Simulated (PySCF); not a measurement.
# C6H7NS: excited-state calculation

The run: excited-state calculation of C6H7NS. Method and program: TDDFT PBE0/pcSseg-0, vertical, gas phase, core orbitals frozen in the response (PySCF 2.14.0).

The geometry comes from this level: GFN2-xTB. It belongs to a series of runs on one base structure; here: PBE0/pcSseg-0; 12 states; conv 1e-11.

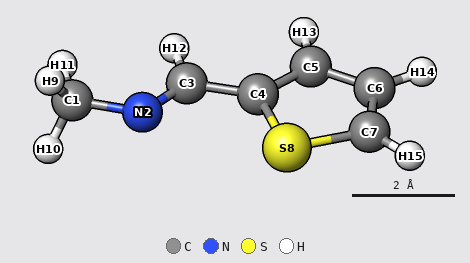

Fig. 1: The structure (ball-and-stick view, seen at a tilt; atoms are numbered from 1 in the order of the input). Bond lengths as drawn: C–C 1.36 to 1.43 Å, C–H 1.07 to 1.10 Å, C–N 1.26 to 1.42 Å and C–S 1.72 to 1.73 Å.

### The input
```
{"job": {"kind": "uv", "xc": "PBE0", "basis": "pcSseg-0", "nstates": 12, "ntriplets": 0, "tda": false, "scf": {"conv": 1e-11}}, "charge": 0, "multiplicity": 1}
C      3.131345     0.003073    -0.335739
N      1.750881     0.305671    -0.506510
C      0.877359    -0.271347     0.199861
C     -0.521210     0.007343     0.052767
C     -1.562724    -0.555217     0.746385
C     -2.817040    -0.058746     0.351803
C     -2.716876     0.873777    -0.635138
S     -1.092633     1.166845    -1.103951
H      3.656035     0.927650    -0.089095
H      3.524074    -0.353148    -1.289747
H      3.325756    -0.748187     0.443650
H      1.125779    -1.021789     0.968873
H     -1.425745    -1.298692     1.511610
H     -3.749391    -0.379120     0.781210
H     -3.510023     1.409877    -1.117891
```

The first line tells a small driver script what to run in PySCF; the rest is the geometry in Å.

Run as:
```bash
OMP_NUM_THREADS=1 python <driver script> task.json out
```

### Log
```
final grid: 127592 points
cycle   1  E = -684.1264803873  dE =  1.378e+00  |g| = 2.982e-01  |ddm| = 4.451e+00
cycle   2  E = -684.0975475510  dE =  2.893e-02  |g| = 4.818e-01  |ddm| = 1.214e+00
cycle   3  E = -684.1526584272  dE = -5.511e-02  |g| = 6.863e-02  |ddm| = 6.624e-01
cycle   4  E = -684.1533385494  dE = -6.801e-04  |g| = 3.907e-02  |ddm| = 9.999e-02
cycle   5  E = -684.1537167300  dE = -3.782e-04  |g| = 1.138e-02  |ddm| = 7.631e-02
cycle   6  E = -684.1537571181  dE = -4.039e-05  |g| = 1.893e-03  |ddm| = 2.035e-02
cycle   7  E = -684.1537579774  dE = -8.593e-07  |g| = 6.933e-04  |ddm| = 4.038e-03
cycle   8  E = -684.1537581049  dE = -1.275e-07  |g| = 1.639e-04  |ddm| = 1.106e-03
cycle   9  E = -684.1537581111  dE = -6.196e-09  |g| = 5.310e-05  |ddm| = 2.734e-04
cycle  10  E = -684.1537581119  dE = -7.615e-10  |g| = 1.255e-05  |ddm| = 9.913e-05
cycle  11  E = -684.1537581119  dE = -6.821e-12  |g| = 1.047e-05  |ddm| = 3.360e-05
cycle  12  E = -684.1537581119  dE = -3.615e-11  |g| = 1.621e-06  |ddm| = 1.723e-05
cycle  13  E = -684.1537581120  dE = -3.411e-12  |g| = 4.984e-07  |ddm| = 2.451e-06
converged SCF energy = -684.1537581120

Static polarisability (au): isotropic 81.139, principal 37.763 79.059 126.594

Singlet excitations
state   eV       nm        f      main configurations
  1   4.1407    299.4   0.00145   H-1->L 0.97
  2   4.9779    249.1   0.36454   H->L 0.90
  3   5.5074    225.1   0.13001   H-2->L 0.86
  4   6.8234    181.7   0.00143   H-1->L+1 0.87
  5   6.8337    181.4   0.00892   H->L+1 0.46, H-3->L 0.45
  6   7.0272    176.4   0.00015   H->L+2 0.85, H-4->L 0.12
  7   7.1744    172.8   0.00945   H-4->L 0.84, H->L+2 0.13
  8   7.5672    163.8   0.21185   H-3->L 0.47, H->L+1 0.38
  9   7.6415    162.3   0.02674   H-2->L+2 0.76, H-1->L+2 0.19
 10   7.6498    162.1   0.09570   H-1->L+2 0.79, H-2->L+2 0.18
 11   7.7341    160.3   0.11567   H-2->L+1 0.79, H->L+4 0.12
 12   8.0287    154.4   0.00036   H->L+3 0.67, H-5->L 0.22
```

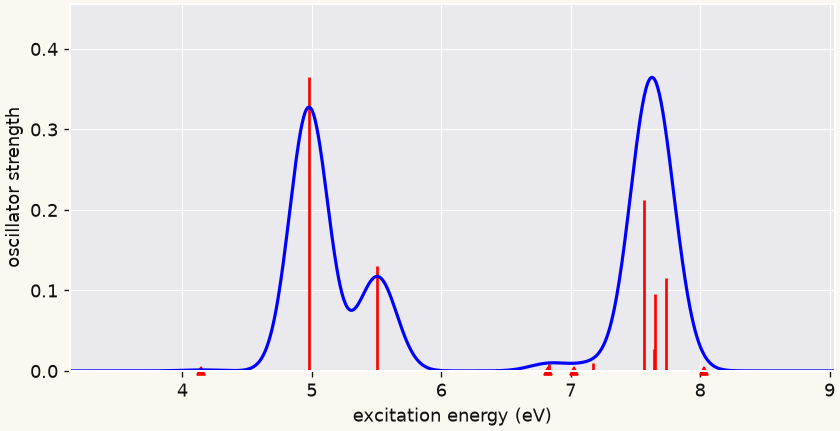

Fig. 2: Computed excitations as sticks (degenerate states added up, dark ones marked on the axis), with a Gaussian envelope of 0.35 eV full width at half maximum, scaled to the tallest. Of the 12 states the lowest lies at 4.14 eV (f = 0.001); the strongest line is at 4.98 eV, or 249 nm (f = 0.365).

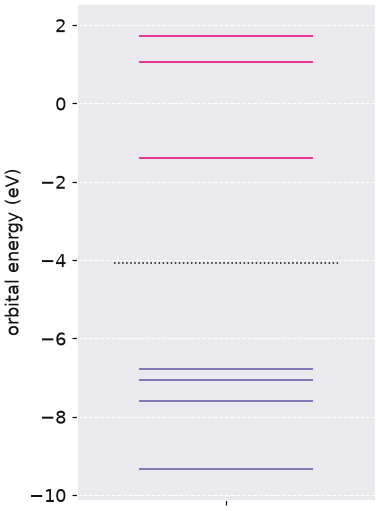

Fig. 3: Orbital energies near the frontier; the dotted line parts filled from empty levels, and levels within 0.02 eV of each other stand side by side. Highest filled −6.77 eV, lowest empty −1.38 eV, 5.39 eV apart.

### Summary

- outcome: converged
- total energy: −684.153758 hartree
- HOMO: −6.77 eV
- LUMO: −1.38 eV
- dipole moment: 2.11 D
- mean polarisability: 81.14 a.u.
- lowest excitation: 4.14 eV
- hardware: 1 CPU thread, shared host
- wall time: 14 s
- peak memory: 0.87 GiB

Settings chosen away from the usual ones: PBE0/pcSseg-0; 12 states; conv 1e-11.
